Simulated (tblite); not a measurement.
**Geometry relaxation of C5H13OPSi2**

The run: geometry relaxation of C5H13OPSi2. Method and program: GFN2-xTB geometry optimisation, gas phase (tblite 0.8.0).

It belongs to a series of runs on one base structure; here: H on Si replaced by OCH3.

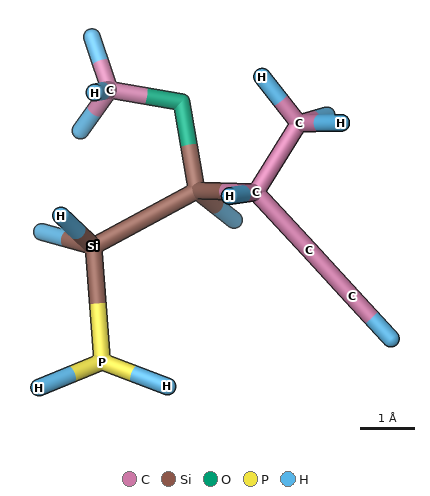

*The starting structure (stick view, seen at a tilt).*

Input:
```
{"job": {"kind": "relax", "xc": "GFN2-xTB", "basis": "xTB"}, "charge": 0, "multiplicity": 1}
C     -2.410500     2.575700    -0.192800
C     -1.886000     1.564600     0.148400
C     -1.225600     0.316600     0.606000
C     -2.346500    -0.718400     0.685900
Si    -0.046800    -0.303200    -0.676200
O     -0.197900    -2.016300    -0.664300
C      1.016000    -2.526300    -0.218100
Si     2.072100     0.272800    -0.280600
P      2.492400     2.395100    -0.556200
H     -2.891400     3.494000    -0.495900
H     -0.812100     0.460000     1.594300
H     -1.937100    -1.687200     1.094500
H     -2.815900    -0.929300    -0.279500
H     -3.178000    -0.364000     1.344100
H     -0.475100     0.148900    -2.017000
H      1.101300    -3.631900    -0.395700
H      1.797400    -2.056700    -0.838700
H      1.215400    -2.321900     0.861400
H      2.401300    -0.171300     1.089000
H      3.017500    -0.455100    -1.175800
H      3.705100     2.706800     0.201000
H      1.394200     3.266400    -0.235500
```

The first line tells a small driver script what to run in tblite; the rest is the geometry in Å.

Run on 1 CPU thread, shared host.

Command:
```bash
OMP_NUM_THREADS=1 python <driver script> task.json out
```

The program's output:
```
step      E/eV     max force
  0    -742.08395    2.389
  1    -742.37258    4.828
  2    -742.60804    2.817
  3    -742.82707    1.241
  4    -743.06614    1.150
  5    -743.25586    1.300
  6    -743.31853    0.655
  7    -743.36509    0.450
  8    -743.39556    0.715
  9    -743.44365    0.695
 10    -743.48000    0.502
 11    -743.50974    0.353
 12    -743.53409    0.442
 13    -743.55584    0.425
 14    -743.56998    0.236
 15    -743.57827    0.242
 16    -743.58475    0.234
 17    -743.59121    0.225
 18    -743.59783    0.172
 19    -743.60416    0.196
 20    -743.61005    0.224
 21    -743.61562    0.193
 22    -743.62008    0.130
 23    -743.62301    0.102
 24    -743.62504    0.108
 25    -743.62686    0.102
 26    -743.62886    0.134
 27    -743.63095    0.114
 28    -743.63289    0.099
 29    -743.63481    0.107
 30    -743.63686    0.123
 31    -743.63893    0.109
 32    -743.64091    0.102
 33    -743.64284    0.110
 34    -743.64476    0.112
 35    -743.64658    0.111
 36    -743.64805    0.082
 37    -743.64919    0.073
 38    -743.65028    0.071
 39    -743.65143    0.089
 40    -743.65241    0.068
 41    -743.65307    0.051
 42    -743.65355    0.072
 43    -743.65411    0.093
 44    -743.65490    0.100
 45    -743.65587    0.081
 46    -743.65688    0.081
 47    -743.65793    0.076
 48    -743.65910    0.088
 49    -743.66038    0.097
 50    -743.66159    0.076
 51    -743.66256    0.057
 52    -743.66341    0.066
 53    -743.66439    0.100
 54    -743.66559    0.114
 55    -743.66682    0.094
 56    -743.66789    0.077
 57    -743.66873    0.061
 58    -743.66944    0.064
 59    -743.67017    0.063
 60    -743.67097    0.055
 61    -743.67167    0.051
 62    -743.67225    0.047
 63    -743.67273    0.056
 64    -743.67322    0.055
 65    -743.67379    0.050
 66    -743.67432    0.057
 67    -743.67468    0.035
 68    -743.67493    0.035
 69    -743.67516    0.032
 70    -743.67570    0.050
 71    -743.67618    0.065
 72    -743.67680    0.057
 73    -743.67726    0.058
 74    -743.67770    0.054
 75    -743.67820    0.066
 76    -743.67887    0.068
 77    -743.67957    0.059
 78    -743.68021    0.063
 79    -743.68086    0.064
 80    -743.68166    0.079
 81    -743.68258    0.091
 82    -743.68339    0.074
 83    -743.68402    0.069
 84    -743.68466    0.067
 85    -743.68557    0.071
 86    -743.68688    0.103
 87    -743.68821    0.079
 88    -743.68910    0.112
 89    -743.69009    0.078
 90    -743.69116    0.076
 91    -743.69226    0.085
 92    -743.69359    0.088
 93    -743.69472    0.089
 94    -743.69560    0.071
 95    -743.69636    0.054
 96    -743.69712    0.057
 97    -743.69774    0.042
 98    -743.69817    0.058
 99    -743.69846    0.039
100    -743.69873    0.036
101    -743.69914    0.033
102    -743.69969    0.042
103    -743.70036    0.054
104    -743.70104    0.059
105    -743.70166    0.060
106    -743.70228    0.130
107    -743.70296    0.150
108    -743.70379    0.059
109    -743.70507    0.055
110    -743.70552    0.052
111    -743.70622    0.055
112    -743.70681    0.054
113    -743.70755    0.054
114    -743.70834    0.069
115    -743.70927    0.061
116    -743.71010    0.064
117    -743.71075    0.047
118    -743.71122    0.056
119    -743.71174    0.053
120    -743.71229    0.060
121    -743.71299    0.074
122    -743.71381    0.060
123    -743.71479    0.079
124    -743.71566    0.080
125    -743.71632    0.047
126    -743.71682    0.045
127    -743.71738    0.053
128    -743.71803    0.061
129    -743.71869    0.049
130    -743.71927    0.047
131    -743.71978    0.045
132    -743.72029    0.058
133    -743.72081    0.062
134    -743.72132    0.051
135    -743.72167    0.048
136    -743.72202    0.058
137    -743.72241    0.069
138    -743.72277    0.065
139    -743.72308    0.042
140    -743.72337    0.044
141    -743.72372    0.057
142    -743.72410    0.064
143    -743.72442    0.072
144    -743.72463    0.037
145    -743.72479    0.039
146    -743.72496    0.039
147    -743.72518    0.039
148    -743.72531    0.032
149    -743.72539    0.015
150    -743.72545    0.015
151    -743.72551    0.016
152    -743.72558    0.019
153    -743.72566    0.020
154    -743.72574    0.018
155    -743.72584    0.023
156    -743.72597    0.025
157    -743.72613    0.027
158    -743.72630    0.028
159    -743.72646    0.024
160    -743.72660    0.022
161    -743.72672    0.029
162    -743.72683    0.030
163    -743.72694    0.022
164    -743.72706    0.018
165    -743.72718    0.025
166    -743.72728    0.030
167    -743.72737    0.029
168    -743.72746    0.018
169    -743.72754    0.021
170    -743.72763    0.022
171    -743.72772    0.022
172    -743.72783    0.029
173    -743.72798    0.034
174    -743.72816    0.032
175    -743.72830    0.029
176    -743.72839    0.017
177    -743.72845    0.015
178    -743.72851    0.014
179    -743.72856    0.015
180    -743.72860    0.014
181    -743.72864    0.011
182    -743.72868    0.013
183    -743.72873    0.013
184    -743.72876    0.012
185    -743.72878    0.010
```

Trajectory as extended XYZ (Å, eV, eV/Å), 5 of the 186 frames kept, from step=0 to step=185:
```
22
Properties=species:S:1:pos:R:3:forces:R:3 step=0 energy=-742.08395
C    -2.4105    2.5757   -0.1928   -0.7790   1.5830  -0.5050
C    -1.8860    1.5646    0.1484    1.2380  -1.3340   0.7810
C    -1.2256    0.3166    0.6060   -2.1560   0.9850  -0.2970
C    -2.3465   -0.7184    0.6859   -0.7310  -0.9160   1.0770
Si   -0.0468   -0.3032   -0.6762   -0.8380  -1.3320  -1.5960
O    -0.1979   -2.0163   -0.6643    0.5730   1.8940   0.2970
C     1.0160   -2.5263   -0.2181    0.8520  -1.3460  -0.2200
Si    2.0721    0.2728   -0.2806    1.0350   0.1540   0.7170
P     2.4924    2.3951   -0.5562    0.8590   1.0750  -1.1520
H    -2.8914    3.4940   -0.4959    0.4370  -0.9440   0.2630
H    -0.8121    0.4600    1.5943    0.1470   0.2110   0.2750
H    -1.9371   -1.6872    1.0945   -0.5830   0.9700  -0.3820
H    -2.8159   -0.9293   -0.2795    0.3680   0.0930   0.1010
H    -3.1780   -0.3640    1.3441    0.6860  -0.2980  -0.2660
H    -0.4751    0.1489   -2.0170   -0.0960  -0.2760   0.1300
H     1.1013   -3.6319   -0.3957   -0.4640   0.7980   0.2110
H     1.7974   -2.0567   -0.8387    0.0830  -0.7270   0.5410
H     1.2154   -2.3219    0.8614   -0.1980  -0.2460  -0.7600
H     2.4013   -0.1713    1.0890    0.2180  -0.0360   0.0010
H     3.0175   -0.4551   -1.1758   -0.0170   0.4920   0.2030
H     3.7051    2.7068    0.2010   -1.6470  -0.0750  -0.0730
H     1.3942    3.2664   -0.2355    1.0160  -0.7260   0.6540
22
Properties=species:S:1:pos:R:3:forces:R:3 step=46 energy=-743.65688
C    -2.3319    2.6126   -0.1779    0.0380  -0.0100  -0.0100
C    -1.8238    1.5835    0.1637   -0.0150   0.0230   0.0020
C    -1.2858    0.3018    0.5546    0.0180   0.0060  -0.0310
C    -2.4296   -0.7039    0.7133    0.0280  -0.0220   0.0410
Si    0.0148   -0.2944   -0.7454    0.0240   0.0150  -0.0200
O     0.0604   -1.9183   -0.6723    0.0120   0.0350   0.0110
C     1.0105   -2.8417   -0.2386   -0.0110  -0.0070  -0.0380
Si    2.1219    0.5611   -0.2933   -0.0050  -0.0390   0.0140
P     2.4646    2.7214   -0.7790   -0.0180   0.0120  -0.0080
H    -2.7628    3.5207   -0.4763    0.0140   0.0230   0.0090
H    -0.7994    0.4257    1.5326   -0.0300   0.0120  -0.0190
H    -2.0332   -1.6604    1.0425   -0.0140  -0.0500  -0.0010
H    -2.9460   -0.8558   -0.2323    0.0160   0.0460   0.0380
H    -3.1461   -0.3493    1.4531   -0.0360  -0.0120  -0.0270
H    -0.5270   -0.0894   -2.0922   -0.0140   0.0000   0.0150
H     0.6229   -3.8362   -0.4698    0.0570   0.0100   0.0560
H     1.9601   -2.6937   -0.7593   -0.0160  -0.0010   0.0130
H     1.1867   -2.7554    0.8373   -0.0340  -0.0280  -0.0460
H     2.5386    0.2764    1.0990    0.0080   0.0220  -0.0110
H     3.1610   -0.1184   -1.0903    0.0020   0.0170   0.0200
H     3.4459    2.8964    0.1768    0.0010  -0.0030  -0.0150
H     1.4880    3.2366    0.0521   -0.0270  -0.0500   0.0040
22
Properties=species:S:1:pos:R:3:forces:R:3 step=92 energy=-743.69359
C    -1.8908    2.6739   -0.0931    0.0080  -0.0310   0.0150
C    -1.5900    1.5622    0.2369    0.0000   0.0600   0.0030
C    -1.2264    0.2042    0.5752   -0.0040   0.0070  -0.0070
C    -2.4830   -0.6644    0.6731    0.0070   0.0030   0.0090
Si    0.0338   -0.4032   -0.7640   -0.0040  -0.0320  -0.0180
O     0.1470   -2.0266   -0.8113    0.0770   0.0020   0.0430
C     1.0287   -2.9247   -0.2064   -0.0150   0.0160   0.0280
Si    2.0722    0.6043   -0.3153   -0.0130  -0.0120  -0.0400
P     2.0383    2.7805   -0.8474    0.0410  -0.0390   0.0160
H    -2.1635    3.6503   -0.3646    0.0050  -0.0150   0.0200
H    -0.7510    0.2243    1.5661    0.0100   0.0040  -0.0280
H    -2.2174   -1.6838    0.9439    0.0100  -0.0030  -0.0230
H    -3.0123   -0.6865   -0.2769    0.0310   0.0070   0.0050
H    -3.1546   -0.2653    1.4320   -0.0440  -0.0250   0.0000
H    -0.5803   -0.2078   -2.0762   -0.0210  -0.0060  -0.0200
H     0.7495   -3.9305   -0.5224   -0.0010   0.0000  -0.0190
H     2.0592   -2.7228   -0.5163   -0.0750   0.0160   0.0350
H     0.9690   -2.8677    0.8836    0.0120   0.0090  -0.0290
H     2.4948    0.4054    1.0891    0.0280   0.0190  -0.0020
H     3.2035    0.0621   -1.0859    0.0080  -0.0090   0.0010
H     3.1249    3.1194   -0.0620   -0.0300  -0.0200  -0.0120
H     1.1380    3.1162    0.1404   -0.0300   0.0480   0.0240
22
Properties=species:S:1:pos:R:3:forces:R:3 step=139 energy=-743.72308
C    -1.7443    2.7141    0.2198   -0.0210   0.0210  -0.0020
C    -1.5021    1.5505    0.3648    0.0070  -0.0180   0.0200
C    -1.2139    0.1439    0.5263    0.0160   0.0090   0.0080
C    -2.5126   -0.6683    0.5066    0.0150  -0.0010  -0.0060
Si    0.0393   -0.4398   -0.8312   -0.0190  -0.0030  -0.0060
O     0.2219   -2.0575   -0.7951    0.0100  -0.0020  -0.0100
C     0.9977   -2.8807    0.0220    0.0010  -0.0050   0.0070
Si    2.0781    0.6158   -0.5041   -0.0300   0.0230  -0.0090
P     1.9816    2.8083   -0.9505   -0.0180   0.0190   0.0330
H    -1.9673    3.7326    0.1039    0.0020   0.0020  -0.0100
H    -0.7487    0.0207    1.5148   -0.0060  -0.0080   0.0080
H    -2.2881   -1.7272    0.6134   -0.0260  -0.0080   0.0110
H    -3.0424   -0.5245   -0.4323    0.0290   0.0130  -0.0050
H    -3.1705   -0.3612    1.3191    0.0030  -0.0200  -0.0010
H    -0.6166   -0.3553   -2.1352    0.0110  -0.0150   0.0050
H     1.0223   -3.8751   -0.4272   -0.0050   0.0250  -0.0030
H     2.0174   -2.4949    0.1025   -0.0100  -0.0100   0.0060
H     0.5668   -2.9560    1.0240   -0.0030   0.0140  -0.0150
H     2.6363    0.3918    0.8484    0.0020   0.0060   0.0090
H     3.1499    0.1327   -1.3893    0.0100  -0.0240  -0.0020
H     3.0362    3.1405   -0.1240    0.0110   0.0010  -0.0150
H     1.0484    3.1090    0.0217    0.0210  -0.0170  -0.0220
22
Properties=species:S:1:pos:R:3:forces:R:3 step=185 energy=-743.72878
C    -1.7363    2.6807    0.2905    0.0000  -0.0050   0.0080
C    -1.4878    1.5164    0.4206   -0.0010   0.0020   0.0020
C    -1.1965    0.1056    0.5369   -0.0030   0.0000   0.0000
C    -2.4921   -0.7092    0.4695   -0.0030   0.0000   0.0010
Si    0.0600   -0.4251   -0.8383    0.0000   0.0050  -0.0030
O     0.2674   -2.0400   -0.8455    0.0010   0.0000   0.0040
C     0.9284   -2.8787    0.0527    0.0040   0.0040  -0.0030
Si    2.0767    0.6653   -0.5006    0.0060  -0.0070  -0.0020
P     1.9421    2.8430   -1.0055    0.0020   0.0040   0.0020
H    -1.9601    3.7010    0.1940    0.0000   0.0010  -0.0010
H    -0.7387   -0.0550    1.5235   -0.0030   0.0010  -0.0040
H    -2.2727   -1.7725    0.5388    0.0020   0.0020  -0.0040
H    -3.0046   -0.5262   -0.4719    0.0020  -0.0020  -0.0020
H    -3.1642   -0.4382    1.2829    0.0010   0.0060   0.0030
H    -0.5909   -0.3351   -2.1431   -0.0050  -0.0030  -0.0040
H     0.9684   -3.8753   -0.3883    0.0020  -0.0020   0.0050
H     1.9456   -2.5238    0.2379   -0.0070  -0.0040   0.0020
H     0.3924   -2.9310    1.0039    0.0070  -0.0010  -0.0070
H     2.6261    0.4942    0.8636   -0.0020  -0.0010   0.0040
H     3.1648    0.1633   -1.3566    0.0000   0.0010   0.0030
H     3.1055    3.1833   -0.3440   -0.0020   0.0000  -0.0050
H     1.1561    3.1767    0.0774   -0.0010   0.0010  -0.0010
```

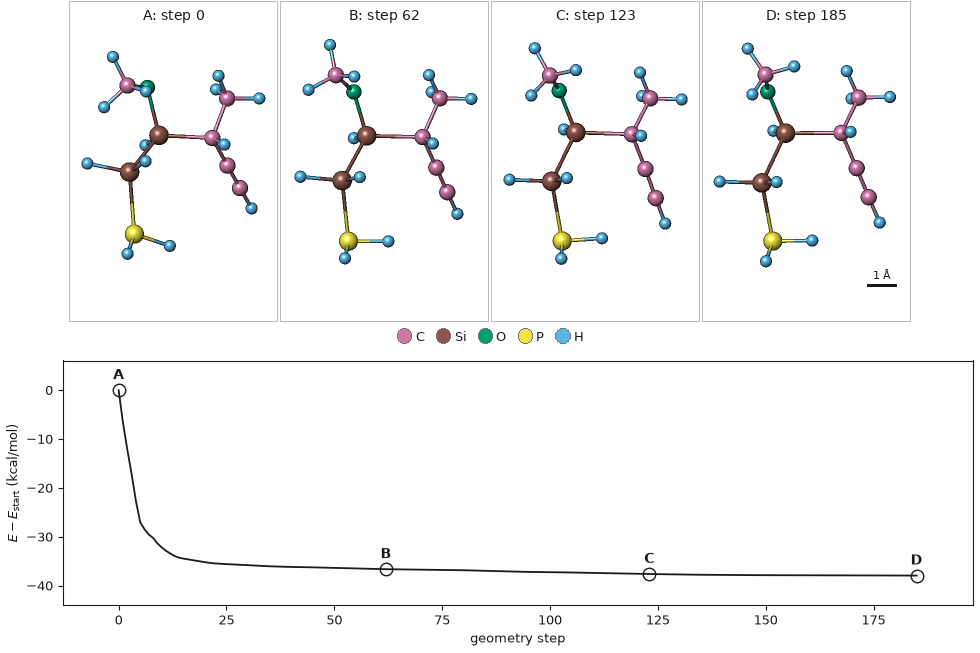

*Frames of the relaxation (ball-and-stick view, seen at a tilt) above the curves, on which the letters mark them (steps are counted from 0).*

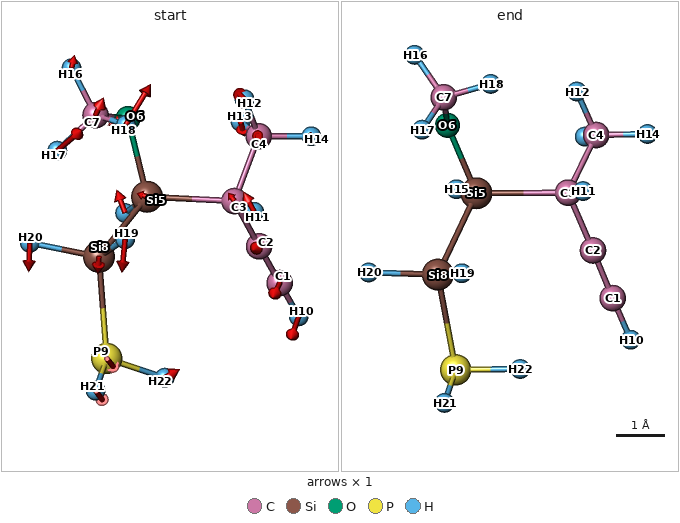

*Before (left) and after (right) the relaxation, at one scale (ball-and-stick view, seen at a tilt). The red arrows give the displacements, at true length.*

After 185 geometry steps the energy has fallen by 37.9 kcal/mol. Largest force component: 2.2 eV/Å at the start, 0.008 eV/Å at the end. The atom that moves furthest after the best rigid fit is H17 (1.24 Å). Largest moves by element: H 1.24 Å, P 0.83 Å, C 0.80 Å, O 0.50 Å, Si 0.43 Å. Distances before and after: Si5–O6 1.720 → 1.628 Å, C3–Si5 1.849 → 1.937 Å, Si5–Si8 2.231 → 2.317 Å, P9–H21 1.463 → 1.381 Å. Among the angles that change: Si5–O6–C7 106.9° → 130.8°, H21–P9–H22 112.9° → 92.5°, Si8–P9–H22 114.5° → 95.3°. (Atoms are counted from 1 in the order of the input.)

Summary:

| quantity | value |
| --- | --- |
| outcome | converged |
| total energy | −743.7288 eV |
| wall time | 1.9 s |
| peak memory | 0.18 GiB |

Hardware used: one thread of Arm Neoverse V2. The machine was shared with other jobs.
